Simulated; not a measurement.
## Nudged elastic band, with input and output: BH2BrF2

The run: nudged elastic band of BH2BrF2. Method and program: RKS PBE/def2-SVP.

One setting was made poor on purpose. It belongs to a series of runs on one base structure; here: band between the two ends.

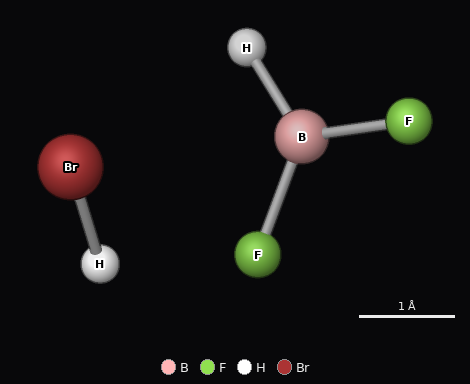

*The starting structure (ball-and-stick view, seen at a tilt).*

**Input file**
```yaml
crystal:
  periodic: [false, false, false]
  atoms:
    - { symbol: B, position_ang: [0.01265, -0.3547, -0.081697] }
    - { symbol: F, position_ang: [0.058539, -0.485681, 1.243954] }
    - { symbol: F, position_ang: [1.151169, -0.454986, -0.746863] }
    - { symbol: H, position_ang: [-1.040124, -0.185411, -0.652355] }
    - { symbol: Br, position_ang: [0.051438, 2.967069, 1.131024] }
    - { symbol: H, position_ang: [0.034129, 1.796309, 1.963238] }
basis:
  gaussian: { orbitals: def2-SVP }
hamiltonian:
  xc: pbe
neb:
  order_check: false
  images: 5
  f_tol: 0.05
  max_iterations: 60
  spring: 50.0
  final_atoms:
    - { symbol: B, position_ang: [0.01315257, 0.43861329, -0.18098739] }
    - { symbol: F, position_ang: [0.00073904, -0.14841362, 1.76753364] }
    - { symbol: F, position_ang: [1.15577737, -0.11712399, -0.55317364] }
    - { symbol: H, position_ang: [-1.05708823, -0.02663737, -0.4955954] }
    - { symbol: Br, position_ang: [0.08010631, 2.36563074, 0.30478065] }
    - { symbol: H, position_ang: [0.07511395, 0.77053095, 2.01474314] }
  initial_path:
    images:
      - { positions_ang: [[0.01265, -0.3547, -0.081697], [0.058539, -0.485681, 1.243954], [1.151169, -0.454986, -0.746863], [-1.040124, -0.185411, -0.652355], [0.051438, 2.967069, 1.131024], [0.034129, 1.796309, 1.963238]] }
      - { positions_ang: [[0.00700586, -0.2394877, -0.05078223], [0.03695963, -0.31560035, 1.38953856], [1.14728926, -0.3141296, -0.71367653], [-1.03810222, -0.12759707, -0.62996912], [0.07407614, 2.71885753, 0.98878295], [0.04057233, 1.5605572, 1.87340738]] }
      - { positions_ang: [[0.00136173, -0.1242754, -0.01986747], [0.01538026, -0.1455197, 1.53512311], [1.14340951, -0.17327321, -0.68049007], [-1.03608044, -0.06978315, -0.60758323], [0.09671429, 2.47064606, 0.8465419], [0.04701566, 1.3248054, 1.78357675]] }
      - { positions_ang: [[-0.00428241, -0.0090631, 0.0110473], [-0.00619911, 0.02456094, 1.68070767], [1.13952977, -0.03241681, -0.6473036], [-1.03405866, -0.01196922, -0.58519735], [0.11935243, 2.22243459, 0.70430085], [0.05345899, 1.0890536, 1.69374613]] }
      - { positions_ang: [[0.00152925, 0.14016236, -0.05296426], [-0.00388639, -0.03309724, 1.70964966], [1.14494563, -0.06065254, -0.61592695], [-1.04173519, -0.01685861, -0.55533003], [0.10627039, 2.27016664, 0.57112745], [0.06067731, 0.98287938, 1.80074513]] }
      - { positions_ang: [[0.00734091, 0.28938783, -0.11697583], [-0.00157368, -0.09075543, 1.73859165], [1.1503615, -0.08888826, -0.58455029], [-1.04941171, -0.02174799, -0.52546271], [0.09318835, 2.31789869, 0.43795405], [0.06789563, 0.87670517, 1.90774414]] }
      - { positions_ang: [[0.01315257, 0.43861329, -0.18098739], [0.00073904, -0.14841362, 1.76753364], [1.15577737, -0.11712399, -0.55317364], [-1.05708823, -0.02663737, -0.4955954], [0.08010631, 2.36563074, 0.30478065], [0.07511395, 0.77053095, 2.01474314]] }
```

Machine: 2 threads of Arm Neoverse V1, 24 GiB of memory available, shared host.

Run as:
```bash
dft run input.yaml --threads 2 --pin off --max-ram 3072MiB --backend cpu --events-out ev --progress --plain --runs-dir out
```

**Log**
```
Engine: dft, aarch64-unknown-linux-gnu
Functional definition: PBE
  parameter kappa = 0.804
  parameter beta = 0.06672455060314922
  exchange = pbe_x(kappa = kappa, mu = beta*pi^2/3)
  correlation = pbe_c(beta = beta)
911 factors; their error is unknown
mean field evaluation 1: about -76160.3168 eV, gradient 3.2e1 eV
mean field evaluation 2: about -76157.7987 eV, gradient 5.4e1 eV
mean field evaluation 4: about -76161.9370 eV, gradient 8.2e-1 eV
mean field evaluation 8: about -76161.9373 eV, gradient 2.1e-2 eV
mean field evaluation 16: about -76161.8606 eV, gradient 2.3e-5 eV
mean field -76161.86064579 eV, -2798.8967543694 hartree, gradient 2.3e-5 eV, S^2 0.000000; 0 other end points of the search recorded, 0 dependent functions left out
the calculation of the forces begins
reference -76161.86067625 eV, -2798.8967554888 hartree; 30, 30 occupied and 54, 54 virtual orbitals, 911 factors
911 factors; their error is unknown
mean field evaluation 32: about -76161.0872 eV, gradient 3.1e-5 eV
mean field -76161.08722166 eV, -2798.8683315571 hartree, gradient 3.1e-5 eV, S^2 0.000000; 0 other end points of the search recorded, 0 dependent functions left out
[... from here on the field's lines of each further geometry are left out, up to the last ...]
NEB iter   1: max|band force component| = 7.040e0 eV/Å  barrier→ = 2.2262 eV  barrier← = 1.4528 eV  Δτ_max = 0.1897 Å  (172 SCF iters)
NEB iter   2: max|band force component| = 5.721e0 eV/Å  barrier→ = 1.4156 eV  barrier← = 0.6422 eV  Δτ_max = 0.2000 Å  (148 SCF iters)
NEB iter   3: max|band force component| = 2.258e0 eV/Å  barrier→ = 0.9637 eV  barrier← = 0.1903 eV  Δτ_max = 0.1243 Å  (147 SCF iters)
NEB iter   4: max|band force component| = 1.554e0 eV/Å  barrier→ = 0.9283 eV  barrier← = 0.1548 eV  Δτ_max = 0.2000 Å  (137 SCF iters)
NEB iter   5: max|band force component| = 1.518e0 eV/Å  barrier→ = 0.8571 eV  barrier← = 0.0837 eV  Δτ_max = 0.1685 Å  (146 SCF iters)
NEB iter   6: max|band force component| = 5.676e-1 eV/Å  barrier→ = 0.8874 eV  barrier← = 0.1139 eV  CI = image 4  Δτ_max = 0.0573 Å  (143 SCF iters)
NEB iter   7: max|band force component| = 3.288e-1 eV/Å  barrier→ = 0.9072 eV  barrier← = 0.1337 eV  CI = image 4  Δτ_max = 0.0564 Å  (131 SCF iters)
NEB iter   8: max|band force component| = 1.910e-1 eV/Å  barrier→ = 0.9079 eV  barrier← = 0.1344 eV  CI = image 4  Δτ_max = 0.1988 Å  (129 SCF iters)
NEB iter   9: max|band force component| = 2.306e0 eV/Å  barrier→ = 0.9063 eV  barrier← = 0.1329 eV  CI = image 4  Δτ_max = 0.1006 Å  (145 SCF iters)
NEB iter  10: max|band force component| = 1.478e0 eV/Å  barrier→ = 0.9059 eV  barrier← = 0.1325 eV  CI = image 4  Δτ_max = 0.1393 Å  (138 SCF iters)
NEB iter  11: max|band force component| = 2.479e0 eV/Å  barrier→ = 0.9058 eV  barrier← = 0.1324 eV  CI = image 4  Δτ_max = 0.0738 Å  (134 SCF iters)
NEB iter  12: max|band force component| = 1.065e0 eV/Å  barrier→ = 0.9058 eV  barrier← = 0.1324 eV  CI = image 4  Δτ_max = 0.0726 Å  (117 SCF iters)
NEB iter  13: max|band force component| = 3.748e-1 eV/Å  barrier→ = 0.9058 eV  barrier← = 0.1324 eV  CI = image 4  Δτ_max = 0.1389 Å  (113 SCF iters)
NEB iter  14: max|band force component| = 1.499e0 eV/Å  barrier→ = 0.9058 eV  barrier← = 0.1324 eV  CI = image 4  Δτ_max = 0.0671 Å  (113 SCF iters)
NEB iter  15: max|band force component| = 6.941e-1 eV/Å  barrier→ = 0.9058 eV  barrier← = 0.1324 eV  CI = image 4  Δτ_max = 0.1376 Å  (104 SCF iters)
NEB iter  16: max|band force component| = 2.499e-1 eV/Å  barrier→ = 0.9058 eV  barrier← = 0.1324 eV  CI = image 4  Δτ_max = 0.0802 Å  (111 SCF iters)
NEB iter  17: max|band force component| = 6.915e-2 eV/Å  barrier→ = 0.9058 eV  barrier← = 0.1324 eV  CI = image 4  Δτ_max = 0.0114 Å  (104 SCF iters)
the calculation of the forces begins
reference -76161.04961539 eV, -2798.8669495520 hartree; 30, 30 occupied and 54, 54 virtual orbitals, 911 factors
911 factors; their error is unknown
mean field evaluation 704: about -76160.9549 eV, gradient 9.2e-5 eV
mean field -76160.95486571 eV, -2798.8634675655 hartree, gradient 6.7e-5 eV, S^2 0.000000; 1 other end points of the search recorded, 0 dependent functions left out
the calculation of the forces begins
reference -76160.95489305 eV, -2798.8634685703 hartree; 30, 30 occupied and 54, 54 virtual orbitals, 911 factors
NEB iter  18: max|band force component| = 1.449e-2 eV/Å  barrier→ = 0.9058 eV  barrier← = 0.1324 eV  CI = image 4  Δτ_max = 0.0000 Å  (216 SCF iters)
```

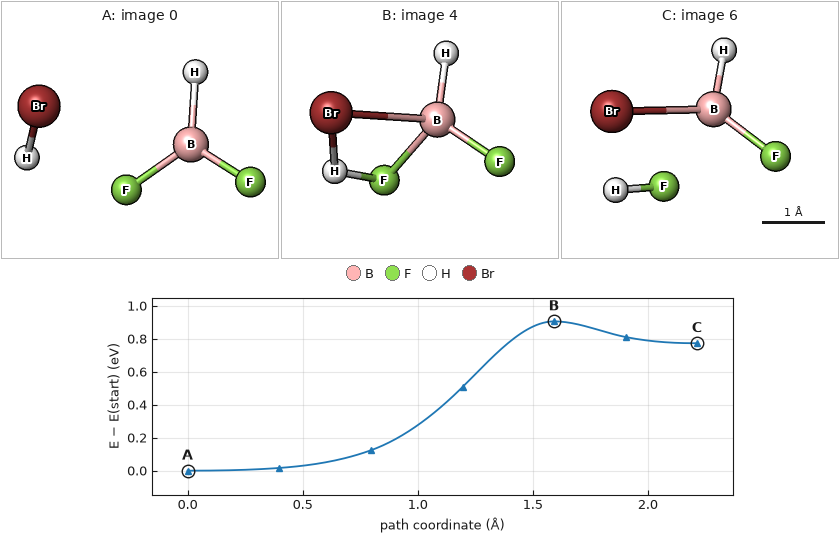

*Images of the last band (counted from 0; ball-and-stick, seen at a tilt) above the energy along the path; the line is a cubic interpolation that uses the forces.*

The highest image is number 4, 0.906 eV above the start and 0.132 eV above the end (the climbing image); the end lies 0.773 eV above the start. The path is 2.21 Å long. The band converged in 18 iterations.

```
Total energy: -76160.95489305 eV, -2798.8634685703 hartree
Atom 0 at     0.010376     0.229887     0.013994 Å, force     0.000009    -0.000008    -0.000001 eV/Å
Atom 1 at     0.029155    -0.136327     1.551475 Å, force     0.000000     0.000000     0.000000 eV/Å
Atom 2 at     1.159784    -0.153173    -0.531544 Å, force    -0.000001     0.000004    -0.000001 eV/Å
Atom 3 at    -1.062257    -0.014488    -0.484405 Å, force    -0.000008     0.000001     0.000002 eV/Å
Atom 4 at     0.062711     2.353974     0.604553 Å, force     0.000000     0.000000     0.000003 eV/Å
Atom 5 at     0.068030     1.002727     1.703229 Å, force    -0.000000     0.000003    -0.000002 eV/Å
Dipole moment:    -0.103937     0.030098     0.196049 e Å
this run last wrote the band of iteration 18 to [file]
```

**The last band as extended XYZ (Å, eV, eV/Å)**
```
6
Properties=species:S:1:pos:R:3:forces:R:3 image=0 energy=-76161.86065
B     0.0126   -0.3547   -0.0817   -0.0035  -0.0003  -0.0069
F     0.0585   -0.4857    1.2440   -0.0008  -0.0002   0.0025
F     1.1512   -0.4550   -0.7469   -0.0002   0.0009   0.0006
H    -1.0401   -0.1854   -0.6524    0.0035  -0.0021   0.0021
Br    0.0514    2.9671    1.1310    0.0005   0.0020  -0.0012
H     0.0341    1.7963    1.9632    0.0005  -0.0003   0.0029
6
Properties=species:S:1:pos:R:3:forces:R:3 image=1 energy=-76161.84407
B     0.0030   -0.2685   -0.0136   -0.0107  -0.0243  -0.0023
F     0.0273   -0.5248    1.2987    0.0036  -0.0246  -0.0271
F     1.1568   -0.2935   -0.6593    0.0029  -0.0282  -0.0202
H    -1.0444   -0.0774   -0.5852    0.0044  -0.0298  -0.0157
Br    0.0525    2.7952    0.9726    0.0043   0.0456   0.0277
H     0.0725    1.6516    1.8440   -0.0044   0.0613   0.0377
6
Properties=species:S:1:pos:R:3:forces:R:3 image=2 energy=-76161.73688
B     0.0025   -0.1492    0.0468    0.0029  -0.2282  -0.0282
F     0.0231   -0.4360    1.3659   -0.0040  -0.2010  -0.0921
F     1.1632   -0.1832   -0.5882   -0.0082  -0.0613  -0.0413
H    -1.0488   -0.0141   -0.5307    0.0099  -0.0396  -0.0319
Br    0.0577    2.5991    0.8337   -0.0023   0.2364   0.1244
H     0.0701    1.4661    1.7297    0.0016   0.2937   0.0691
6
Properties=species:S:1:pos:R:3:forces:R:3 image=3 energy=-76161.35323
B     0.0053    0.0340    0.0687   -0.0181  -0.7315   0.2072
F     0.0264   -0.2842    1.4412   -0.0094  -0.5092  -0.3827
F     1.1630   -0.1464   -0.5532    0.0095  -0.0067  -0.0587
H    -1.0578    0.0079   -0.5024    0.0133   0.0542  -0.0464
Br    0.0603    2.4216    0.7304   -0.0064   0.2516   0.4064
H     0.0706    1.2499    1.6726    0.0112   0.9416  -0.1258
6
Properties=species:S:1:pos:R:3:forces:R:3 image=4 energy=-76160.95487
B     0.0104    0.2299    0.0140    0.0000   0.0000   0.0000
F     0.0292   -0.1363    1.5515    0.0000   0.0000   0.0000
F     1.1598   -0.1532   -0.5315    0.0000   0.0000   0.0000
H    -1.0623   -0.0145   -0.4844    0.0000   0.0000   0.0000
Br    0.0627    2.3540    0.6046    0.0000   0.0000   0.0000
H     0.0680    1.0027    1.7032    0.0000   0.0000   0.0000
6
Properties=species:S:1:pos:R:3:forces:R:3 image=5 energy=-76161.04959
B     0.0130    0.3557   -0.0744    0.0018   0.1191  -0.0836
F     0.0162   -0.1145    1.6539   -0.0095   0.0134   0.0904
F     1.1585   -0.1408   -0.5275   -0.0026   0.0185  -0.0027
H    -1.0595   -0.0289   -0.4773    0.0011  -0.0081   0.0051
Br    0.0727    2.3479    0.4480    0.0082  -0.0063  -0.1334
H     0.0670    0.8632    1.8346    0.0010  -0.1366   0.1242
6
Properties=species:S:1:pos:R:3:forces:R:3 image=6 energy=-76161.08722
B     0.0132    0.4386   -0.1810   -0.0176  -0.0045  -0.0094
F     0.0007   -0.1484    1.7675   -0.0005  -0.0271  -0.0005
F     1.1558   -0.1171   -0.5532    0.0145  -0.0044   0.0002
H    -1.0571   -0.0266   -0.4956    0.0034   0.0062   0.0067
Br    0.0801    2.3656    0.3048   -0.0001   0.0030   0.0057
H     0.0751    0.7705    2.0147    0.0003   0.0267  -0.0027
```

**Key numbers**

- outcome: converged
- highest image above the start: 0.906 eV
- highest image above the end: 0.132 eV
- wall time: 99 s (CPU time 3.2 min)
- peak memory: 0.12 GiB

**Notes**

A deliberately poor setting: spring. Whether the highest image is a saddle point, and of what order, was not checked.
